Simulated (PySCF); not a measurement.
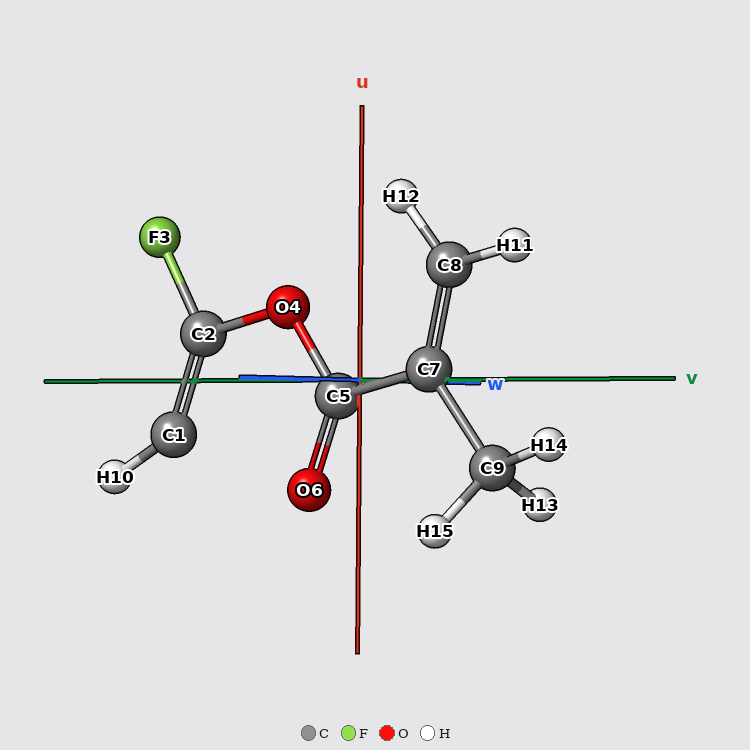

The lines u, v and w are the principal axes of the g tensor. The species is neutral and a spin doublet. The geometry was computed by an optimisation with GFN2-xTB. No frequency run is at hand to confirm it as a minimum. Level of theory: UKS B3LYP, pcH-1 on C F H O, non-relativistic, mean-field spin-orbit, GIAO (PySCF 2.14.0).

**Along which axis does g lie farthest from the free-electron value?**

Along v: the shift is −958 ppm.

Give the principal values and shifts.

```csv
axis,g,shift (ppm)
u,2.00199,−325
v,2.00136,−958
w,2.00279,468
```

Run time: the PySCF run behind this (15 atoms in its input) took 74 s on one thread of Arm Neoverse V2, with a peak memory of 1.1 GiB. The host was shared with other jobs.
